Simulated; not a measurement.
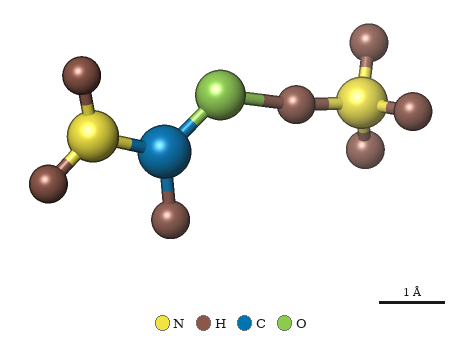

This is the input geometry for a relaxation of CH$_{7}$N$_{2}$O (charge +1). A ball-and-stick model, seen at a tilt.

Computed with RKS PBE0-D4/def2-TZVP.

The input:
```yaml
crystal:
  periodic: [false, false, false]
  atoms:
    - {symbol: N, position_ang: [0.161162, 0.044797, -2.228350]}
    - {symbol: H, position_ang: [0.029098, 1.002703, -2.591144]}
    - {symbol: H, position_ang: [1.126680, -0.253618, -2.438469]}
    - {symbol: H, position_ang: [-0.487432, -0.581572, -2.732774]}
    - {symbol: H, position_ang: [-0.073749, 0.004359, -1.090952]}
    - {symbol: N, position_ang: [-0.394004, -0.073600, 2.473556]}
    - {symbol: C, position_ang: [0.141903, 0.000681, 1.257373]}
    - {symbol: O, position_ang: [-0.535087, -0.063121, 0.207059]}
    - {symbol: H, position_ang: [-1.407084, -0.187906, 2.582964]}
    - {symbol: H, position_ang: [0.185967, -0.017604, 3.313145]}
    - {symbol: H, position_ang: [1.252446, 0.124881, 1.247691]}
basis:
  gaussian: {orbitals: def2-TZVP}
total_charge: 1
hamiltonian: {xc: pbe0, dispersion: d4}
relax: {f_tol: 0.005, max_steps: 200}
```

Run as
```bash
dft run in.yaml --threads 4 --pin off --events-out ev --progress --plain --max-ram 9574MiB
```

### Where does the relaxation end?

The atom that moves furthest after the best rigid fit is O8 (0.12 Å). By element the largest moves are O 0.12 Å, H 0.12 Å, C 0.07 Å, N 0.03 Å. Among the contacts that change: H5–O8 1.379 → 1.446 Å, N1–H5 1.162 → 1.109 Å, C7–H11 1.118 → 1.098 Å, C7–O8 1.251 → 1.235 Å. After 8 accepted moves (10 points after the start) the energy has fallen by 0.061 eV. The largest force component goes from 0.88 to 0.004 eV/Å. The line search rejected the trial steps at points 4, 7 of the run, counted from 0. The run took 21 s on 4 threads of Arm Neoverse V1 (shared host).

Step by step:

| step | E − E(0), eV | largest force component, eV/Å | note |
| --- | --- | --- | --- |
| 0 | 0.0000 | 0.8771 |  |
| 1 | -0.0488 | 0.2732 |  |
| 2 | -0.0537 | 0.1902 |  |
| 3 | -0.0571 | 0.1511 |  |
| 4 | -0.0207 | 1.2161 | rejected |
| 5 | -0.0600 | 0.0314 |  |
| 6 | -0.0606 | 0.0410 |  |
| 7 | 0.0463 | 1.8120 | rejected |
| 8 | -0.0609 | 0.0174 |  |
| 9 | -0.0609 | 0.0050 |  |
| 10 | -0.0609 | 0.0040 |  |

Final geometry:

```xyz
11

N     0.1418    0.0424   -2.2536
H    -0.0017    0.9897   -2.5992
H     1.0711   -0.2705   -2.5271
H    -0.5490   -0.5690   -2.6863
H     0.0113    0.0132   -1.1524
N    -0.4152   -0.0778    2.4736
C     0.1879    0.0087    1.3052
O    -0.4123   -0.0565    0.2279
H    -1.4158   -0.2035    2.5194
H     0.1059   -0.0210    3.3328
H     1.2760    0.1443    1.3597
```

After the run, drawn alike:

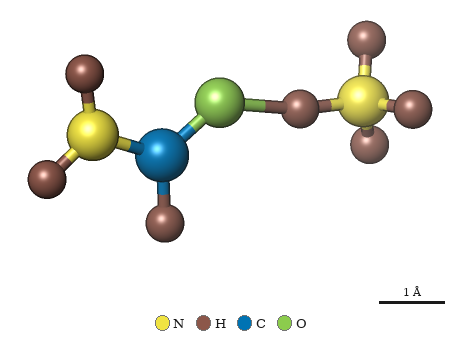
